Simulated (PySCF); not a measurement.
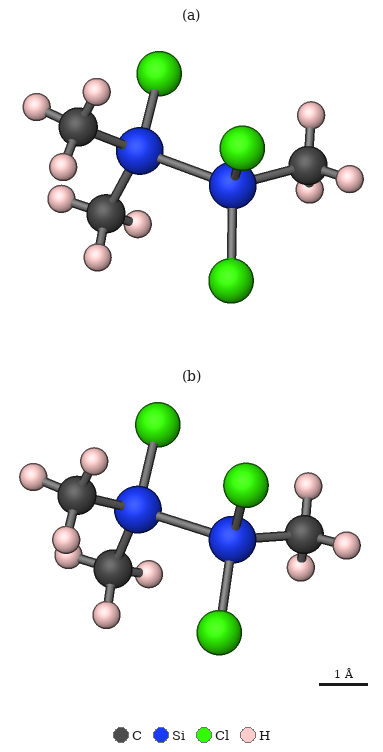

The structure of C3H9Cl3Si2 before (top) and after (bottom) a relaxation, at one scale.

A ball-and-stick model, seen from a free direction.

The start comes from GFN2-xTB.

These are results of PySCF, PBE0-D3(BJ)/def2-SVP geometry optimisation, gas phase, not measurements. 

> Summarise the run.

After 19 geometry steps the energy has fallen by 18.7 kJ/mol. The largest force component goes from 1.3 to 0.0096 eV/Å. The largest move after the best rigid fit is that of a Cl atom, 0.53 Å. Largest moves by element: Cl 0.53 Å, H 0.41 Å, C 0.21 Å, Si 0.14 Å. Among the contacts that change: Cl–Si 2.043 → 2.095 Å, C–Si 1.906 → 1.859 Å, C–H 1.086 → 1.101 Å, Si–Si 2.340 → 2.333 Å. Bond angles that change, for instance: Si–Si–Cl 110.2° → 105.5°, Cl–Si–Si 108.9° → 105.1°, C–Si–C 109.7° → 113.0°. The run took about 6 core-minutes on a shared host.
